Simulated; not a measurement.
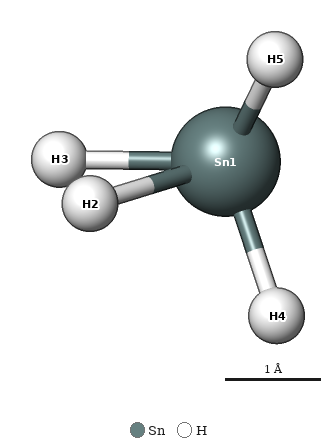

Fig. 1: The input geometry (ball-and-stick view, seen at a tilt; atoms are numbered from 1 in the order of the input). Sticks mark near contacts. Bond lengths as drawn: H–Sn 1.74 to 1.93 Å.

# Molecular dynamics, with input and output: SnH$_{4}$ (part 1 of 5)

SnH$_{4}$, computed with RKS revPBE/def2-SVP.

It belongs to a series of runs on one base structure; here: dynamics from the highest image of the converged band. Figures and captions count atoms from 1; the log counts them from 0 in places.

### The program's output
```
Engine: dft, aarch64-unknown-linux-gnu
Functional definition: revPBE
  parameter kappa = 1.245
  parameter beta = 0.06672455060314922
  exchange = pbe_x(kappa = kappa, mu = beta*pi^2/3)
  correlation = pbe_c(beta = beta)
523 factors; their error is unknown
mean field evaluation 1: about -5893.9277 eV, gradient 1.4e1 eV
mean field evaluation 2: about -5892.0051 eV, gradient 2.2e1 eV
mean field evaluation 4: about -5894.7798 eV, gradient 1.6e0 eV
mean field evaluation 8: about -5894.7907 eV, gradient 2.2e-2 eV
mean field -5894.79073359 eV, -216.6295638266 hartree, gradient 1.2e-5 eV, S^2 0.000000; 0 other end points of the search recorded, 0 dependent functions left out
the calculation of the forces begins
reference -5894.79077563 eV, -216.6295653718 hartree; 13, 13 occupied and 33, 33 virtual orbitals, 523 factors
md step     0: t =     0.00 fs  T =   300.0 K  F+E_penalty+E_count = -5894.79073359 eV  E_kin = 0.116334 eV  conserved = -5894.67439959 eV  (25 SCF iters)
these checks for a lower state are left out or cut short: starts, cluster_reference, orbital_swaps, neighbouring_geometries, increment
523 factors; their error is unknown
mean field evaluation 16: about -5894.7925 eV, gradient 8.2e-1 eV
mean field -5894.78956635 eV, -216.6295209314 hartree, gradient 1.5e-5 eV, S^2 0.000000; 0 other end points of the search recorded, 0 dependent functions left out
the calculation of the forces begins
reference -5894.78960837 eV, -216.6295224757 hartree; 13, 13 occupied and 33, 33 virtual orbitals, 523 factors
md step     1: t =     0.50 fs  T =   297.0 K  F+E_penalty+E_count = -5894.78956635 eV  E_kin = 0.115172 eV  conserved = -5894.67439394 eV  (27 SCF iters)
[... from here on the SCF iterations and repeated set-up lines of each step are left out, up to the last step ...]
md step     2: t =     1.00 fs  T =   288.5 K  F+E_penalty+E_count = -5894.78626061 eV  E_kin = 0.111884 eV  conserved = -5894.67437706 eV  (27 SCF iters)
md step     3: t =     1.50 fs  T =   275.2 K  F+E_penalty+E_count = -5894.78108618 eV  E_kin = 0.106735 eV  conserved = -5894.67435069 eV  (27 SCF iters)
md step     4: t =     2.00 fs  T =   258.3 K  F+E_penalty+E_count = -5894.77446333 eV  E_kin = 0.100146 eV  conserved = -5894.67431756 eV  (28 SCF iters)
md step     5: t =     2.50 fs  T =   238.9 K  F+E_penalty+E_count = -5894.76691946 eV  E_kin = 0.092638 eV  conserved = -5894.67428110 eV  (27 SCF iters)
md step     6: t =     3.00 fs  T =   218.7 K  F+E_penalty+E_count = -5894.75903452 eV  E_kin = 0.084789 eV  conserved = -5894.67424509 eV  (27 SCF iters)
md step     7: t =     3.50 fs  T =   199.0 K  F+E_penalty+E_count = -5894.75138111 eV  E_kin = 0.077168 eV  conserved = -5894.67421324 eV  (27 SCF iters)
md step     8: t =     4.00 fs  T =   181.2 K  F+E_penalty+E_count = -5894.74446608 eV  E_kin = 0.070277 eV  conserved = -5894.67418885 eV  (27 SCF iters)
md step     9: t =     4.50 fs  T =   166.3 K  F+E_penalty+E_count = -5894.73868003 eV  E_kin = 0.064506 eV  conserved = -5894.67417383 eV  (22 SCF iters)
md step    10: t =     5.00 fs  T =   155.0 K  F+E_penalty+E_count = -5894.73426315 eV  E_kin = 0.060094 eV  conserved = -5894.67416931 eV  (21 SCF iters)
md step    11: t =     5.50 fs  T =   147.3 K  F+E_penalty+E_count = -5894.73128871 eV  E_kin = 0.057114 eV  conserved = -5894.67417486 eV  (21 SCF iters)
md step    12: t =     6.00 fs  T =   143.1 K  F+E_penalty+E_count = -5894.72966864 eV  E_kin = 0.055479 eV  conserved = -5894.67418921 eV  (27 SCF iters)
md step    13: t =     6.50 fs  T =   141.7 K  F+E_penalty+E_count = -5894.72917700 eV  E_kin = 0.054967 eV  conserved = -5894.67420970 eV  (27 SCF iters)
md step    14: t =     7.00 fs  T =   142.5 K  F+E_penalty+E_count = -5894.72949018 eV  E_kin = 0.055257 eV  conserved = -5894.67423325 eV  (27 SCF iters)
md step    15: t =     7.50 fs  T =   144.4 K  F+E_penalty+E_count = -5894.73023577 eV  E_kin = 0.055979 eV  conserved = -5894.67425650 eV  (26 SCF iters)
md step    16: t =     8.00 fs  T =   146.4 K  F+E_penalty+E_count = -5894.73104509 eV  E_kin = 0.056769 eV  conserved = -5894.67427636 eV  (26 SCF iters)
md step    17: t =     8.50 fs  T =   147.8 K  F+E_penalty+E_count = -5894.73160297 eV  E_kin = 0.057313 eV  conserved = -5894.67429016 eV  (27 SCF iters)
md step    18: t =     9.00 fs  T =   148.0 K  F+E_penalty+E_count = -5894.73169046 eV  E_kin = 0.057395 eV  conserved = -5894.67429590 eV  (27 SCF iters)
md step    19: t =     9.50 fs  T =   146.8 K  F+E_penalty+E_count = -5894.73121697 eV  E_kin = 0.056925 eV  conserved = -5894.67429236 eV  (23 SCF iters)
md step    20: t =    10.00 fs  T =   144.3 K  F+E_penalty+E_count = -5894.73023990 eV  E_kin = 0.055961 eV  conserved = -5894.67427918 eV  (27 SCF iters)
md step    21: t =    10.50 fs  T =   141.1 K  F+E_penalty+E_count = -5894.72897037 eV  E_kin = 0.054713 eV  conserved = -5894.67425690 eV  (27 SCF iters)
md step    22: t =    11.00 fs  T =   138.1 K  F+E_penalty+E_count = -5894.72776480 eV  E_kin = 0.053538 eV  conserved = -5894.67422690 eV  (26 SCF iters)
md step    23: t =    11.50 fs  T =   136.4 K  F+E_penalty+E_count = -5894.72710266 eV  E_kin = 0.052911 eV  conserved = -5894.67419132 eV  (27 SCF iters)
md step    24: t =    12.00 fs  T =   137.7 K  F+E_penalty+E_count = -5894.72755201 eV  E_kin = 0.053399 eV  conserved = -5894.67415304 eV  (27 SCF iters)
md step    25: t =    12.50 fs  T =   143.4 K  F+E_penalty+E_count = -5894.72972531 eV  E_kin = 0.055610 eV  conserved = -5894.67411515 eV  (27 SCF iters)
md step    26: t =    13.00 fs  T =   155.1 K  F+E_penalty+E_count = -5894.73423036 eV  E_kin = 0.060150 eV  conserved = -5894.67408079 eV  (26 SCF iters)
md step    27: t =    13.50 fs  T =   174.2 K  F+E_penalty+E_count = -5894.74162204 eV  E_kin = 0.067569 eV  conserved = -5894.67405265 eV  (27 SCF iters)
md step    28: t =    14.00 fs  T =   202.0 K  F+E_penalty+E_count = -5894.75236130 eV  E_kin = 0.078329 eV  conserved = -5894.67403258 eV  (26 SCF iters)
md step    29: t =    14.50 fs  T =   239.2 K  F+E_penalty+E_count = -5894.76678777 eV  E_kin = 0.092766 eV  conserved = -5894.67402141 eV  (27 SCF iters)
md step    30: t =    15.00 fs  T =   286.5 K  F+E_penalty+E_count = -5894.78510985 eV  E_kin = 0.111091 eV  conserved = -5894.67401854 eV  (27 SCF iters)
md step    31: t =    15.50 fs  T =   344.0 K  F+E_penalty+E_count = -5894.80741466 eV  E_kin = 0.133392 eV  conserved = -5894.67402243 eV  (26 SCF iters)
md step    32: t =    16.00 fs  T =   411.7 K  F+E_penalty+E_count = -5894.83369495 eV  E_kin = 0.159664 eV  conserved = -5894.67403074 eV  (25 SCF iters)
md step    33: t =    16.50 fs  T =   489.6 K  F+E_penalty+E_count = -5894.86388823 eV  E_kin = 0.189847 eV  conserved = -5894.67404084 eV  (26 SCF iters)
md step    34: t =    17.00 fs  T =   577.3 K  F+E_penalty+E_count = -5894.89792111 eV  E_kin = 0.223871 eV  conserved = -5894.67405023 eV  (26 SCF iters)
md step    35: t =    17.50 fs  T =   674.9 K  F+E_penalty+E_count = -5894.93575077 eV  E_kin = 0.261694 eV  conserved = -5894.67405704 eV  (26 SCF iters)
md step    36: t =    18.00 fs  T =   782.2 K  F+E_penalty+E_count = -5894.97739634 eV  E_kin = 0.303336 eV  conserved = -5894.67406039 eV  (26 SCF iters)
md step    37: t =    18.50 fs  T =   899.7 K  F+E_penalty+E_count = -5895.02295451 eV  E_kin = 0.348894 eV  conserved = -5894.67406064 eV  (25 SCF iters)
md step    38: t =    19.00 fs  T =  1027.7 K  F+E_penalty+E_count = -5895.07259507 eV  E_kin = 0.398536 eV  conserved = -5894.67405950 eV  (26 SCF iters)
md step    39: t =    19.50 fs  T =  1166.8 K  F+E_penalty+E_count = -5895.12653464 eV  E_kin = 0.452475 eV  conserved = -5894.67405999 eV  (26 SCF iters)
md step    40: t =    20.00 fs  T =  1317.6 K  F+E_penalty+E_count = -5895.18498981 eV  E_kin = 0.510924 eV  conserved = -5894.67406605 eV  (26 SCF iters)
md step    41: t =    20.50 fs  T =  1480.3 K  F+E_penalty+E_count = -5895.24811440 eV  E_kin = 0.574032 eV  conserved = -5894.67408215 eV  (25 SCF iters)
md step    42: t =    21.00 fs  T =  1655.1 K  F+E_penalty+E_count = -5895.31592774 eV  E_kin = 0.641815 eV  conserved = -5894.67411271 eV  (25 SCF iters)
md step    43: t =    21.50 fs  T =  1841.5 K  F+E_penalty+E_count = -5895.38824220 eV  E_kin = 0.714081 eV  conserved = -5894.67416168 eV  (25 SCF iters)
md step    44: t =    22.00 fs  T =  2038.2 K  F+E_penalty+E_count = -5895.46459948 eV  E_kin = 0.790368 eV  conserved = -5894.67423156 eV  (25 SCF iters)
md step    45: t =    22.50 fs  T =  2243.3 K  F+E_penalty+E_count = -5895.54422868 eV  E_kin = 0.869906 eV  conserved = -5894.67432254 eV  (25 SCF iters)
md step    46: t =    23.00 fs  T =  2454.0 K  F+E_penalty+E_count = -5895.62603905 eV  E_kin = 0.951607 eV  conserved = -5894.67443193 eV  (23 SCF iters)
md step    47: t =    23.50 fs  T =  2666.7 K  F+E_penalty+E_count = -5895.70865544 eV  E_kin = 1.034101 eV  conserved = -5894.67455436 eV  (23 SCF iters)
md step    48: t =    24.00 fs  T =  2877.4 K  F+E_penalty+E_count = -5895.79049584 eV  E_kin = 1.115813 eV  conserved = -5894.67468238 eV  (23 SCF iters)
md step    49: t =    24.50 fs  T =  3081.8 K  F+E_penalty+E_count = -5895.86988337 eV  E_kin = 1.195077 eV  conserved = -5894.67480642 eV  (23 SCF iters)
md step    50: t =    25.00 fs  T =  3275.7 K  F+E_penalty+E_count = -5895.94518415 eV  E_kin = 1.270267 eV  conserved = -5894.67491711 eV  (23 SCF iters)
md step    51: t =    25.50 fs  T =  3455.4 K  F+E_penalty+E_count = -5896.01495059 eV  E_kin = 1.339944 eV  conserved = -5894.67500621 eV  (23 SCF iters)
md step    52: t =    26.00 fs  T =  3618.0 K  F+E_penalty+E_count = -5896.07805023 eV  E_kin = 1.402983 eV  conserved = -5894.67506710 eV  (23 SCF iters)
md step    53: t =    26.50 fs  T =  3761.6 K  F+E_penalty+E_count = -5896.13376162 eV  E_kin = 1.458665 eV  conserved = -5894.67509708 eV  (23 SCF iters)
md step    54: t =    27.00 fs  T =  3885.5 K  F+E_penalty+E_count = -5896.18181120 eV  E_kin = 1.506712 eV  conserved = -5894.67509917 eV  (23 SCF iters)
md step    55: t =    27.50 fs  T =  3990.0 K  F+E_penalty+E_count = -5896.22232958 eV  E_kin = 1.547248 eV  conserved = -5894.67508189 eV  (23 SCF iters)
md step    56: t =    28.00 fs  T =  4076.2 K  F+E_penalty+E_count = -5896.25573067 eV  E_kin = 1.580675 eV  conserved = -5894.67505582 eV  (23 SCF iters)
md step    57: t =    28.50 fs  T =  4145.4 K  F+E_penalty+E_count = -5896.28254817 eV  E_kin = 1.607515 eV  conserved = -5894.67503320 eV  (23 SCF iters)
md step    58: t =    29.00 fs  T =  4198.9 K  F+E_penalty+E_count = -5896.30325698 eV  E_kin = 1.628233 eV  conserved = -5894.67502386 eV  (22 SCF iters)
md step    59: t =    29.50 fs  T =  4237.2 K  F+E_penalty+E_count = -5896.31812780 eV  E_kin = 1.643095 eV  conserved = -5894.67503249 eV  (23 SCF iters)
md step    60: t =    30.00 fs  T =  4260.4 K  F+E_penalty+E_count = -5896.32715089 eV  E_kin = 1.652091 eV  conserved = -5894.67505985 eV  (23 SCF iters)
md step    61: t =    30.50 fs  T =  4267.7 K  F+E_penalty+E_count = -5896.33003138 eV  E_kin = 1.654932 eV  conserved = -5894.67509968 eV  (23 SCF iters)
md step    62: t =    31.00 fs  T =  4257.9 K  F+E_penalty+E_count = -5896.32627002 eV  E_kin = 1.651126 eV  conserved = -5894.67514412 eV  (22 SCF iters)
md step    63: t =    31.50 fs  T =  4229.5 K  F+E_penalty+E_count = -5896.31528249 eV  E_kin = 1.640098 eV  conserved = -5894.67518457 eV  (23 SCF iters)
md step    64: t =    32.00 fs  T =  4181.0 K  F+E_penalty+E_count = -5896.29652883 eV  E_kin = 1.621316 eV  conserved = -5894.67521281 eV  (23 SCF iters)
md step    65: t =    32.50 fs  T =  4111.6 K  F+E_penalty+E_count = -5896.26962913 eV  E_kin = 1.594403 eV  conserved = -5894.67522613 eV  (23 SCF iters)
md step    66: t =    33.00 fs  T =  4020.8 K  F+E_penalty+E_count = -5896.23442536 eV  E_kin = 1.559204 eV  conserved = -5894.67522138 eV  (24 SCF iters)
md step    67: t =    33.50 fs  T =  3909.0 K  F+E_penalty+E_count = -5896.19101597 eV  E_kin = 1.515816 eV  conserved = -5894.67520010 eV  (24 SCF iters)
md step    68: t =    34.00 fs  T =  3776.8 K  F+E_penalty+E_count = -5896.13974333 eV  E_kin = 1.464579 eV  conserved = -5894.67516449 eV  (24 SCF iters)
md step    69: t =    34.50 fs  T =  3625.9 K  F+E_penalty+E_count = -5896.08116105 eV  E_kin = 1.406043 eV  conserved = -5894.67511778 eV  (24 SCF iters)
md step    70: t =    35.00 fs  T =  3458.0 K  F+E_penalty+E_count = -5896.01599036 eV  E_kin = 1.340928 eV  conserved = -5894.67506246 eV  (24 SCF iters)
md step    71: t =    35.50 fs  T =  3275.2 K  F+E_penalty+E_count = -5895.94507732 eV  E_kin = 1.270076 eV  conserved = -5894.67500146 eV  (24 SCF iters)
md step    72: t =    36.00 fs  T =  3080.1 K  F+E_penalty+E_count = -5895.86935501 eV  E_kin = 1.194420 eV  conserved = -5894.67493544 eV  (24 SCF iters)
md step    73: t =    36.50 fs  T =  2875.2 K  F+E_penalty+E_count = -5895.78982497 eV  E_kin = 1.114959 eV  conserved = -5894.67486599 eV  (25 SCF iters)
md step    74: t =    37.00 fs  T =  2663.2 K  F+E_penalty+E_count = -5895.70753971 eV  E_kin = 1.032746 eV  conserved = -5894.67479363 eV  (25 SCF iters)
md step    75: t =    37.50 fs  T =  2447.0 K  F+E_penalty+E_count = -5895.62359603 eV  E_kin = 0.948878 eV  conserved = -5894.67471761 eV  (24 SCF iters)
md step    76: t =    38.00 fs  T =  2229.3 K  F+E_penalty+E_count = -5895.53913566 eV  E_kin = 0.864496 eV  conserved = -5894.67464012 eV  (25 SCF iters)
md step    77: t =    38.50 fs  T =  2013.4 K  F+E_penalty+E_count = -5895.45532839 eV  E_kin = 0.780767 eV  conserved = -5894.67456149 eV  (22 SCF iters)
md step    78: t =    39.00 fs  T =  1802.3 K  F+E_penalty+E_count = -5895.37336132 eV  E_kin = 0.698878 eV  conserved = -5894.67448331 eV  (25 SCF iters)
md step    79: t =    39.50 fs  T =  1598.9 K  F+E_penalty+E_count = -5895.29441644 eV  E_kin = 0.620008 eV  conserved = -5894.67440829 eV  (25 SCF iters)
md step    80: t =    40.00 fs  T =  1406.2 K  F+E_penalty+E_count = -5895.21963737 eV  E_kin = 0.545299 eV  conserved = -5894.67433818 eV  (25 SCF iters)
md step    81: t =    40.50 fs  T =  1227.1 K  F+E_penalty+E_count = -5895.15010464 eV  E_kin = 0.475830 eV  conserved = -5894.67427449 eV  (25 SCF iters)
md step    82: t =    41.00 fs  T =  1064.0 K  F+E_penalty+E_count = -5895.08682142 eV  E_kin = 0.412605 eV  conserved = -5894.67421683 eV  (25 SCF iters)
md step    83: t =    41.50 fs  T =   919.5 K  F+E_penalty+E_count = -5895.03071870 eV  E_kin = 0.356555 eV  conserved = -5894.67416360 eV  (25 SCF iters)
md step    84: t =    42.00 fs  T =   795.7 K  F+E_penalty+E_count = -5894.98268300 eV  E_kin = 0.308572 eV  conserved = -5894.67411088 eV  (25 SCF iters)
md step    85: t =    42.50 fs  T =   695.1 K  F+E_penalty+E_count = -5894.94361282 eV  E_kin = 0.269559 eV  conserved = -5894.67405359 eV  (25 SCF iters)
md step    86: t =    43.00 fs  T =   620.2 K  F+E_penalty+E_count = -5894.91449193 eV  E_kin = 0.240505 eV  conserved = -5894.67398679 eV  (26 SCF iters)
md step    87: t =    43.50 fs  T =   573.9 K  F+E_penalty+E_count = -5894.89645600 eV  E_kin = 0.222548 eV  conserved = -5894.67390797 eV  (26 SCF iters)
md step    88: t =    44.00 fs  T =   559.6 K  F+E_penalty+E_count = -5894.89081688 eV  E_kin = 0.216997 eV  conserved = -5894.67382019 eV  (26 SCF iters)
md step    89: t =    44.50 fs  T =   580.9 K  F+E_penalty+E_count = -5894.89900361 eV  E_kin = 0.225270 eV  conserved = -5894.67373406 eV  (25 SCF iters)
md step    90: t =    45.00 fs  T =   641.4 K  F+E_penalty+E_count = -5894.92239119 eV  E_kin = 0.248724 eV  conserved = -5894.67366696 eV  (25 SCF iters)
md step    91: t =    45.50 fs  T =   743.7 K  F+E_penalty+E_count = -5894.96202473 eV  E_kin = 0.288384 eV  conserved = -5894.67364106 eV  (24 SCF iters)
md step    92: t =    46.00 fs  T =   888.7 K  F+E_penalty+E_count = -5895.01828451 eV  E_kin = 0.344608 eV  conserved = -5894.67367655 eV  (24 SCF iters)
md step    93: t =    46.50 fs  T =  1074.8 K  F+E_penalty+E_count = -5895.09058415 eV  E_kin = 0.416799 eV  conserved = -5894.67378533 eV  (24 SCF iters)
md step    94: t =    47.00 fs  T =  1297.7 K  F+E_penalty+E_count = -5895.17720324 eV  E_kin = 0.503239 eV  conserved = -5894.67396452 eV  (24 SCF iters)
md step    95: t =    47.50 fs  T =  1550.2 K  F+E_penalty+E_count = -5895.27533753 eV  E_kin = 0.601141 eV  conserved = -5894.67419627 eV  (23 SCF iters)
md step    96: t =    48.00 fs  T =  1823.0 K  F+E_penalty+E_count = -5895.38137035 eV  E_kin = 0.706916 eV  conserved = -5894.67445437 eV  (24 SCF iters)
md step    97: t =    48.50 fs  T =  2105.7 K  F+E_penalty+E_count = -5895.49127847 eV  E_kin = 0.816567 eV  conserved = -5894.67471107 eV  (24 SCF iters)
md step    98: t =    49.00 fs  T =  2388.3 K  F+E_penalty+E_count = -5895.60107390 eV  E_kin = 0.926134 eV  conserved = -5894.67493986 eV  (23 SCF iters)
md step    99: t =    49.50 fs  T =  2661.5 K  F+E_penalty+E_count = -5895.70720325 eV  E_kin = 1.032078 eV  conserved = -5894.67512538 eV  (23 SCF iters)
md step   100: t =    50.00 fs  T =  2918.0 K  F+E_penalty+E_count = -5895.80680074 eV  E_kin = 1.131540 eV  conserved = -5894.67526106 eV  (23 SCF iters)
md step   101: t =    50.50 fs  T =  3152.4 K  F+E_penalty+E_count = -5895.89780109 eV  E_kin = 1.222455 eV  conserved = -5894.67534626 eV  (23 SCF iters)
md step   102: t =    51.00 fs  T =  3361.6 K  F+E_penalty+E_count = -5895.97894265 eV  E_kin = 1.303554 eV  conserved = -5894.67538834 eV  (23 SCF iters)
md step   103: t =    51.50 fs  T =  3543.9 K  F+E_penalty+E_count = -5896.04966743 eV  E_kin = 1.374272 eV  conserved = -5894.67539545 eV  (23 SCF iters)
md step   104: t =    52.00 fs  T =  3699.5 K  F+E_penalty+E_count = -5896.10998639 eV  E_kin = 1.434609 eV  conserved = -5894.67537690 eV  (23 SCF iters)
md step   105: t =    52.50 fs  T =  3829.5 K  F+E_penalty+E_count = -5896.16032770 eV  E_kin = 1.484986 eV  conserved = -5894.67534171 eV  (23 SCF iters)
md step   106: t =    53.00 fs  T =  3935.5 K  F+E_penalty+E_count = -5896.20139037 eV  E_kin = 1.526093 eV  conserved = -5894.67529687 eV  (23 SCF iters)
md step   107: t =    53.50 fs  T =  4019.7 K  F+E_penalty+E_count = -5896.23402188 eV  E_kin = 1.558773 eV  conserved = -5894.67524925 eV  (23 SCF iters)
md step   108: t =    54.00 fs  T =  4084.5 K  F+E_penalty+E_count = -5896.25910821 eV  E_kin = 1.583905 eV  conserved = -5894.67520307 eV  (23 SCF iters)
md step   109: t =    54.50 fs  T =  4132.1 K  F+E_penalty+E_count = -5896.27749316 eV  E_kin = 1.602331 eV  conserved = -5894.67516206 eV  (23 SCF iters)
md step   110: t =    55.00 fs  T =  4164.2 K  F+E_penalty+E_count = -5896.28991452 eV  E_kin = 1.614785 eV  conserved = -5894.67512953 eV  (23 SCF iters)
md step   111: t =    55.50 fs  T =  4182.4 K  F+E_penalty+E_count = -5896.29695163 eV  E_kin = 1.621845 eV  conserved = -5894.67510707 eV  (24 SCF iters)
md step   112: t =    56.00 fs  T =  4187.7 K  F+E_penalty+E_count = -5896.29899664 eV  E_kin = 1.623901 eV  conserved = -5894.67509528 eV  (23 SCF iters)
md step   113: t =    56.50 fs  T =  4180.6 K  F+E_penalty+E_count = -5896.29624214 eV  E_kin = 1.621147 eV  conserved = -5894.67509490 eV  (23 SCF iters)
md step   114: t =    57.00 fs  T =  4161.0 K  F+E_penalty+E_count = -5896.28867181 eV  E_kin = 1.613566 eV  conserved = -5894.67510569 eV  (23 SCF iters)
md step   115: t =    57.50 fs  T =  4128.5 K  F+E_penalty+E_count = -5896.27606836 eV  E_kin = 1.600943 eV  conserved = -5894.67512533 eV  (22 SCF iters)
md step   116: t =    58.00 fs  T =  4081.9 K  F+E_penalty+E_count = -5896.25804908 eV  E_kin = 1.582898 eV  conserved = -5894.67515094 eV  (24 SCF iters)
md step   117: t =    58.50 fs  T =  4020.1 K  F+E_penalty+E_count = -5896.23411250 eV  E_kin = 1.558934 eV  conserved = -5894.67517892 eV  (24 SCF iters)
md step   118: t =    59.00 fs  T =  3941.7 K  F+E_penalty+E_count = -5896.20369993 eV  E_kin = 1.528496 eV  conserved = -5894.67520434 eV  (24 SCF iters)
md step   119: t =    59.50 fs  T =  3845.1 K  F+E_penalty+E_count = -5896.16627930 eV  E_kin = 1.491059 eV  conserved = -5894.67522038 eV  (24 SCF iters)
md step   120: t =    60.00 fs  T =  3729.5 K  F+E_penalty+E_count = -5896.12145144 eV  E_kin = 1.446232 eV  conserved = -5894.67521942 eV  (24 SCF iters)
md step   121: t =    60.50 fs  T =  3594.5 K  F+E_penalty+E_count = -5896.06907399 eV  E_kin = 1.393881 eV  conserved = -5894.67519292 eV  (24 SCF iters)
md step   122: t =    61.00 fs  T =  3440.8 K  F+E_penalty+E_count = -5896.00938989 eV  E_kin = 1.334256 eV  conserved = -5894.67513432 eV  (23 SCF iters)
```

Timing: the revPBE/def2-SVP dynamics run behind this (5 atoms in its input) took 2.6 min of wall time on one thread of Arm Neoverse V1, with a peak memory of 0.085 GiB. Launch command: `dft run input.yaml --threads 1 --pin off --max-ram 2048MiB --backend cpu --events-out ev --progress --plain --runs-dir out`. The host was shared, and the program was a development build.
